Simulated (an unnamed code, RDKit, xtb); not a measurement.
# C3H6O2SeSi: which of the isomers drawn lies lowest?, part 2 of 2

A sample of isomers of C3H6O2SeSi is drawn. Aim: find which of them has the lowest free energy at 298.15 K, then its properties. The sample is small against all isomers, and the most stable one of this formula need not be in it.

xtb, the unnamed code and PySCF; isolated molecules.

## 7. Harmonic analysis of the finalists

The lowest few in one piece go on as finalists. In this search the thermal terms come from GFN2-xTB at its own nearest minimum. The first, c648b:

start.xyz

```xyz
13
c648b
C     -0.651464     2.658767    -0.233804
C     -0.318503    -1.338914    -0.228331
C     -0.538142    -1.494181    -1.736069
O     -0.825838    -0.213219     0.322428
O      0.236743    -2.175868     0.422793
Se    -1.060405     0.180931    -2.670468
Si    -1.510838     1.047865    -0.594404
H     -1.056791     3.457284    -0.876887
H     -0.807152     2.953351     0.816712
H      0.428189     2.570413    -0.426230
H     -2.957171     1.116821    -0.261999
H     -1.323739    -2.249257    -1.887343
H      0.389307    -1.874566    -2.182103
```

Command:

```bash
$ xtb start.xyz --gfn 2 --ohess tight
```

What it wrote, cut to the lines that bear on the results:

```text
* xtb version 6.7.1
[...]
          :  # basis functions                  46          :
[...]
          :  # electrons                        40          :
[...]
          :  Hamiltonian                  GFN2-xTB          :
[...]
          :  net charge                          0          :
          :  unpaired electrons                  0          :
[...]
   *** convergence criteria satisfied after 15 iterations ***
[...]
   *** GEOMETRY OPTIMIZATION CONVERGED AFTER 14 ITERATIONS ***
[...]
   *** convergence criteria satisfied after 3 iterations ***
[...]
         ::                     SUMMARY                     ::
         :::::::::::::::::::::::::::::::::::::::::::::::::::::
         :: total energy             -22.596940054935 Eh    ::
         :: gradient norm              0.000435894040 Eh/a0 ::
         :: HOMO-LUMO gap              3.517107788499 eV    ::
         ::.................................................::
         :: SCC energy               -22.795607127630 Eh    ::
         :: -> isotropic ES            0.065757289465 Eh    ::
         :: -> anisotropic ES         -0.000669267185 Eh    ::
         :: -> anisotropic XC         -0.000904354394 Eh    ::
         :: -> dispersion             -0.010363885114 Eh    ::
         :: repulsion energy           0.198667072694 Eh    ::
         :: add. restraining           0.000000000000 Eh    ::
         :: total charge              -0.000000000000 e     ::
         :::::::::::::::::::::::::::::::::::::::::::::::::::::
[...]
        20        2.0000           -0.3852197             -10.4824 (HOMO)
        21                         -0.2559682              -6.9653 (LUMO)
[...]
molecular dipole:
                 x           y           z       tot (Debye)
 q only:       -0.600       1.214      -0.345
   full:       -0.436       1.070       0.025       2.938
molecular quadrupole (traceless):
[...]
          | TOTAL ENERGY              -22.596940054938 Eh   |
          | TOTAL ENTHALPY            -22.501288094099 Eh   |
          | TOTAL FREE ENERGY         -22.546493429687 Eh   |
          | GRADIENT NORM               0.000435889967 Eh/α |
[...]
```

## 8. Zero-point energy and free-energy terms

As xtb prints them, at 298.15 K, with its own treatment of low modes:

```tsv
label	SMILES	spin	lowest mode (cm⁻¹)	zero-point (kcal/mol)	G − E (kcal/mol)
c648b	C[Si@@H]1OC(=O)C[Se]1	singlet	44	53.8	31.7
c692b	CO[Si@@H]1OC=C[Se]1	singlet	49	54.3	32.3
c805a	O=C[C@@H]1O[SiH2]C[Se]1	singlet	109	52.4	31.7
```

## 9. The final energy

Each finalist gets a single point at CCSD(T)/def2-SVP + MP2/def2-TZVPP - MP2/def2-SVP.

c648b, CCSD(T)/def2-SVP:

input.yaml

```yaml
crystal:
  periodic: [false, false, false]
  atoms:
    - symbol: C
      position_ang: [-0.651464, 2.658767, -0.233804]
    - symbol: C
      position_ang: [-0.318503, -1.338914, -0.228331]
    - symbol: C
      position_ang: [-0.538142, -1.494181, -1.736069]
    - symbol: O
      position_ang: [-0.825838, -0.213219, 0.322428]
    - symbol: O
      position_ang: [0.236743, -2.175868, 0.422793]
    - symbol: Se
      position_ang: [-1.060405, 0.180931, -2.670468]
    - symbol: Si
      position_ang: [-1.510838, 1.047865, -0.594404]
    - symbol: H
      position_ang: [-1.056791, 3.457284, -0.876887]
    - symbol: H
      position_ang: [-0.807152, 2.953351, 0.816712]
    - symbol: H
      position_ang: [0.428189, 2.570413, -0.426230]
    - symbol: H
      position_ang: [-2.957171, 1.116821, -0.261999]
    - symbol: H
      position_ang: [-1.323739, -2.249257, -1.887343]
    - symbol: H
      position_ang: [0.389307, -1.874566, -2.182103]
basis:
  gaussian:
    orbitals: def2-SVP
correlation:
  method: ccsd_t
  frozen_orbitals: {O: 1, H: 0, C: 1, Si: 5, Se: 9}
```

Command:

```bash
$ dft run input.yaml --threads 4 --pin off --max-ram 7830MiB --events-out events.jsonl --progress --plain --runs-dir runs
```

What it wrote, cut to the lines that bear on the results:

```text
Warning: RAYON_NUM_THREADS=4 ignored (pool sized by the plan → 4); use --threads N
Functional definition: HF
  name "HF"
[...]
1482 factors; integrals over basis functions are off by at most 1.2e-3 eV
[...]
mean field -80412.26116008 eV, -2955.0960922446 hartree, gradient 8.3e-6 eV, S^2 0.000000; 0 other end points of the search recorded, 0 dependent functions left out
19 core orbitals not correlated: weight in the atoms' cores, before any rotation towards them, 1.000 or more for the frozen orbitals, at most 0.000 for the correlated occupied ones
reference -80412.26116008 eV, -2955.0960922446 hartree; 25, 25 occupied and 106, 106 virtual orbitals, 1482 factors
second order -29.65548220 eV of doubles, -0.00000000 eV of singles
cycle   1  -29.80363939 eV  change   -1.5e-1 eV  update   1.4e-1
[...]
cycle   9  -30.79796605 eV  change   -1.4e-5 eV  update   3.2e-5
perturbative correction -1.00301615 eV, -0.0368601636 hartree
Total energy: -80444.06214227 eV, -2956.2647567848 hartree
```

Run time: 44 s. Hardware: 4 threads of Arm Neoverse V1, shared host; peak memory 1.3 GiB.

## 10. c648b at MP2/def2-TZVPP

input.yaml

```yaml
crystal:
  periodic: [false, false, false]
  atoms:
    - {symbol: C, position_ang: [-0.651464, 2.658767, -0.233804]}
    - {symbol: C, position_ang: [-0.318503, -1.338914, -0.228331]}
    - {symbol: C, position_ang: [-0.538142, -1.494181, -1.736069]}
    - {symbol: O, position_ang: [-0.825838, -0.213219, 0.322428]}
    - {symbol: O, position_ang: [0.236743, -2.175868, 0.422793]}
    - {symbol: Se, position_ang: [-1.060405, 0.180931, -2.670468]}
    - {symbol: Si, position_ang: [-1.510838, 1.047865, -0.594404]}
    - {symbol: H, position_ang: [-1.056791, 3.457284, -0.876887]}
    - {symbol: H, position_ang: [-0.807152, 2.953351, 0.816712]}
    - {symbol: H, position_ang: [0.428189, 2.570413, -0.426230]}
    - {symbol: H, position_ang: [-2.957171, 1.116821, -0.261999]}
    - {symbol: H, position_ang: [-1.323739, -2.249257, -1.887343]}
    - {symbol: H, position_ang: [0.389307, -1.874566, -2.182103]}
basis:
  gaussian: {orbitals: def2-TZVPP}
correlation: {method: mp2, frozen_orbitals: {O: 1, H: 0, C: 1, Si: 5, Se: 9}}
```

Command:

```bash
$ dft run input.yaml --threads 4 --pin off --max-ram 7830MiB --events-out events.jsonl --progress --plain --runs-dir runs
```

What it wrote:

```text
Warning: RAYON_NUM_THREADS=4 ignored (pool sized by the plan → 4); use --threads N
Functional definition: HF
  name "HF"
  exchange = exact_x
  correlation = 0
2021 factors; integrals over basis functions are off by at most 1.1e-3 eV
mean field evaluation 1: about -80425.9233 eV, gradient 5.0e1 eV
mean field evaluation 2: about -80426.3535 eV, gradient 5.0e1 eV
mean field evaluation 4: about -80431.7852 eV, gradient 5.7e0 eV
mean field evaluation 8: about -80431.9129 eV, gradient 6.2e-1 eV
mean field evaluation 16: about -80431.9154 eV, gradient 6.2e-6 eV
mean field -80431.91539066 eV, -2955.8183718963 hartree, gradient 6.2e-6 eV, S^2 0.000000; 0 other end points of the search recorded, 0 dependent functions left out
19 core orbitals not correlated: weight in the atoms' cores, before any rotation towards them, 1.000 or more for the frozen orbitals, at most 0.000 for the correlated occupied ones
reference -80431.91539066 eV, -2955.8183718963 hartree; 25, 25 occupied and 285, 285 virtual orbitals, 2021 factors
second order -36.44598012 eV of doubles, -0.00000000 eV of singles
Total energy: -80468.36137078 eV, -2957.1577369618 hartree
```

Run time: 11 s. Hardware: 4 threads of Arm Neoverse V1, shared host; peak memory 1.2 GiB.

## 11. c692b at CCSD(T)/def2-SVP

input.yaml

```yaml
crystal:
  periodic: [false, false, false]
  atoms:
    - symbol: C
      position_ang: [-2.316937, -1.373213, 3.893597]
    - symbol: C
      position_ang: [-1.830569, -0.239740, 0.028107]
    - symbol: C
      position_ang: [-2.205407, -1.467621, -0.360179]
    - symbol: O
      position_ang: [-0.963964, -1.391270, 3.475558]
    - symbol: O
      position_ang: [-0.946145, -0.051205, 1.045371]
    - symbol: Se
      position_ang: [-1.436842, -2.972821, 0.564005]
    - symbol: Si
      position_ang: [-0.428946, -1.410158, 1.918709]
    - symbol: H
      position_ang: [-2.764432, -0.376627, 3.738577]
    - symbol: H
      position_ang: [-2.918968, -2.117880, 3.344087]
    - symbol: H
      position_ang: [-2.351687, -1.611586, 4.967029]
    - symbol: H
      position_ang: [1.039949, -1.447589, 2.024043]
    - symbol: H
      position_ang: [-2.193936, 0.684799, -0.427639]
    - symbol: H
      position_ang: [-2.915117, -1.659122, -1.164070]
basis:
  gaussian: {orbitals: def2-SVP}
correlation: {method: ccsd_t, frozen_orbitals: {O: 1, H: 0, C: 1, Si: 5, Se: 9}}
```

Command:

```bash
$ dft run input.yaml --threads 4 --pin off --max-ram 7830MiB --events-out events.jsonl --progress --plain --runs-dir runs
```

What it wrote, cut to the lines that bear on the results:

```text
Warning: RAYON_NUM_THREADS=4 ignored (pool sized by the plan → 4); use --threads N
Functional definition: HF
  name "HF"
[...]
1479 factors; integrals over basis functions are off by at most 1.6e-3 eV
[...]
mean field -80411.83853976 eV, -2955.0805612344 hartree, gradient 1.1e-6 eV, S^2 0.000000; 0 other end points of the search recorded, 0 dependent functions left out
19 core orbitals not correlated: weight in the atoms' cores, before any rotation towards them, 1.000 or more for the frozen orbitals, at most 0.000 for the correlated occupied ones
reference -80411.83853976 eV, -2955.0805612344 hartree; 25, 25 occupied and 106, 106 virtual orbitals, 1479 factors
second order -29.62183546 eV of doubles, -0.00000000 eV of singles
cycle   1  -29.83137622 eV  change   -2.1e-1 eV  update   1.3e-1
[...]
cycle   9  -30.82347054 eV  change   -2.8e-5 eV  update   4.3e-5
perturbative correction -0.99110231 eV, -0.0364223382 hartree
Total energy: -80443.65311262 eV, -2956.2497252222 hartree
```

Wall time 45 s (4 threads of Arm Neoverse V1, shared host); peak memory 1.3 GiB.

## 12. The ranking

Energies in kcal/mol from c648b; G adds the thermal terms to the CCSD(T)/def2-SVP + MP2/def2-TZVPP - MP2/def2-SVP energy. The columns left of the relaxed level are at the tight-binding geometries.

```tsv
label	SMILES	spin	GFN2-xTB	HF/STO-3G	r2SCAN-D4/def2-SVP	B3LYP-D3(BJ)/def2-SVP	HF/def2-SVP	MP2/def2-SVP	CCSD(T)/def2-SVP + MP2/def2-TZVPP - MP2/def2-SVP	G	share at equilibrium	T1
c648b	C[Si@@H]1OC(=O)C[Se]1	singlet	0.0	0.0	0.0	0.0	0.0	0.0	0.0	0.0	100.0 %	0.013
c692b	CO[Si@@H]1OC=C[Se]1	singlet	-10.2	18.6	12.3	9.4	9.7	10.5	4.5	5.1	< 0.1 %	0.013
c805a	O=C[C@@H]1O[SiH2]C[Se]1	singlet	33.2	61.7	49.3	42.7	48.2	44.3	42.5	42.6	< 0.1 %	0.014
```

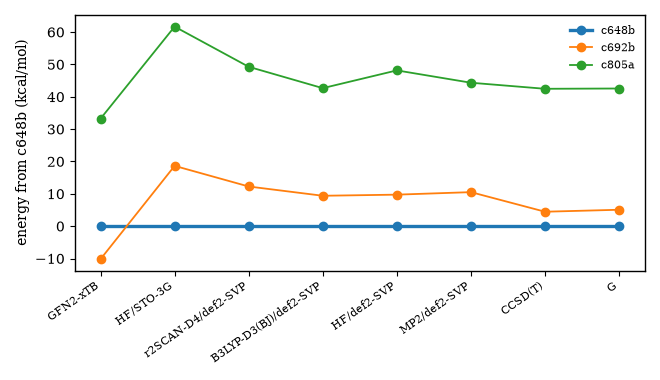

The finalists at each level, measured from c648b.

Lowest found: c648b, `C[Si@@H]1OC(=O)C[Se]1`, a singlet. Bond lengths: C2–C3 1.532 Å, C2–O4 1.352 Å, C2–O5 1.197 Å, C3–Se6 1.988 Å, C1–Si7 1.861 Å, O4–Si7 1.703 Å, Se6–Si7 2.294 Å, C1–H8 1.102 Å, C1–H9 1.102 Å, C1–H10 1.100 Å, Si7–H11 1.486 Å, C3–H12 1.100 Å, C3–H13 1.097 Å. Some angles: C2–C3–Se6 114.5°, C3–C2–O4 115.6°, C3–C2–O5 122.1°, O4–C2–O5 122.3°, C2–O4–Si7 123.2°, C3–Se6–Si7 86.8°, C1–Si7–O4 110.5°, C1–Si7–Se6 114.3°, O4–Si7–Se6 97.4°, C2–C3–H12 107.9°.

```xyz
13

C    -0.6515    2.6588   -0.2338
C    -0.3185   -1.3389   -0.2283
C    -0.5381   -1.4942   -1.7361
O    -0.8258   -0.2132    0.3224
O     0.2367   -2.1759    0.4228
Se   -1.0604    0.1809   -2.6705
Si   -1.5108    1.0479   -0.5944
H    -1.0568    3.4573   -0.8769
H    -0.8072    2.9534    0.8167
H     0.4282    2.5704   -0.4262
H    -2.9572    1.1168   -0.2620
H    -1.3237   -2.2493   -1.8873
H     0.3893   -1.8746   -2.1821
```

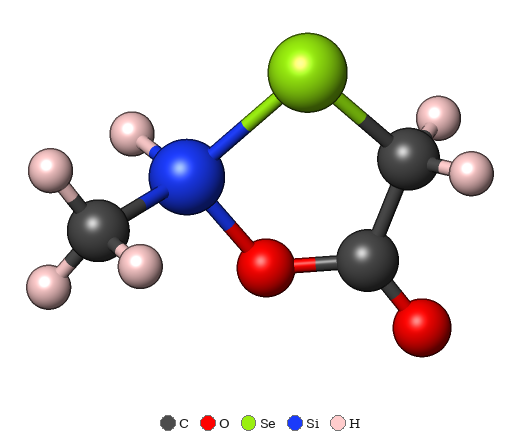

The lowest structure found, seen from a chosen angle (carbon dark grey, oxygen red, selenium green, silicon blue, hydrogen pink).

## 13. Summary of results

What follows sums up all 2 parts.

| quantity | value |
| --- | --- |
| lowest structure found | C[Si@@H]1OC(=O)C[Se]1, singlet |
| next finalist | CO[Si@@H]1OC=C[Se]1, singlet, 5.1 kcal/mol higher in G |
| share at equilibrium, among the finalists | 100.0 % |
| funnel | 21 starts, 19 minima at GFN2-xTB, 6 screening runs, 3 relaxed, 3 ranked |

In words: The search ends on `C[Si@@H]1OC(=O)C[Se]1`. Among the finalists first place is clear (5.1 kcal/mol); structures outside the list aren't covered. HF/STO-3G, r2SCAN-D4/def2-SVP, B3LYP-D3(BJ)/def2-SVP, HF/def2-SVP and MP2/def2-SVP already put its bonding pattern lowest among the structures in one piece; GFN2-xTB favours the singlet CO[Si@@H]1OC=C[Se]1 (c692a, not a finalist). The search is not exhaustive (a finite list of starts, one conformer a finalist), so a lower isomer can't be ruled out. Only 8 drawn patterns were tried, so whole families of isomers are missing, and the result ranks this sample alone.
